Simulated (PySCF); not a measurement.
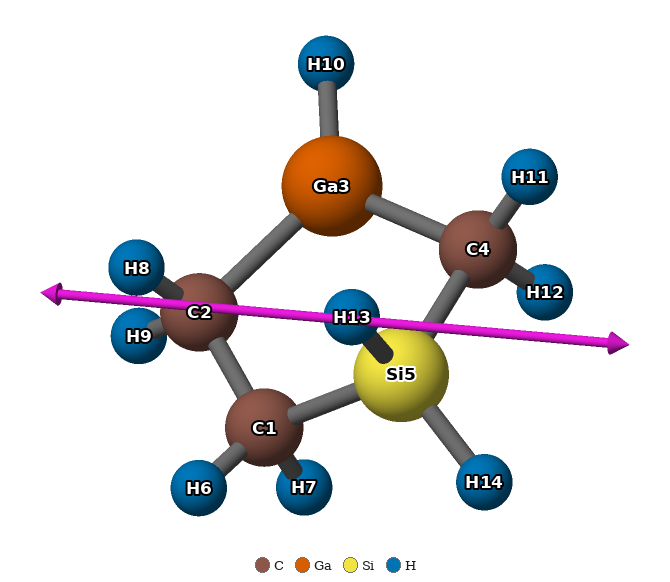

The double arrow shows the direction of the transition dipole to excited singlet state 4 (its length means nothing). The computed structure is the end point of a PBE0-D3(BJ)/def2-SVP optimisation. No frequency run is at hand to confirm it as a minimum. Level of theory: TDDFT PBE0/def2-TZVPD, vertical, gas phase, core orbitals frozen in the response (PySCF 2.14.0).

> How is the transition polarised?

Close to the long direction C2···C4.

> Where does the transition lie, and how strong is it?

6.13 eV (202 nm), oscillator strength 0.024, mainly HOMO → LUMO+1 (weight 0.97); transition dipole 1.02 D.

The TDDFT PBE0/def2-TZVPD run behind this (14 atoms in its input) took 66 s (wall time) on one thread of Arm Neoverse V1, with a peak memory of 1.1 GiB. The host was shared, so the time is rough.
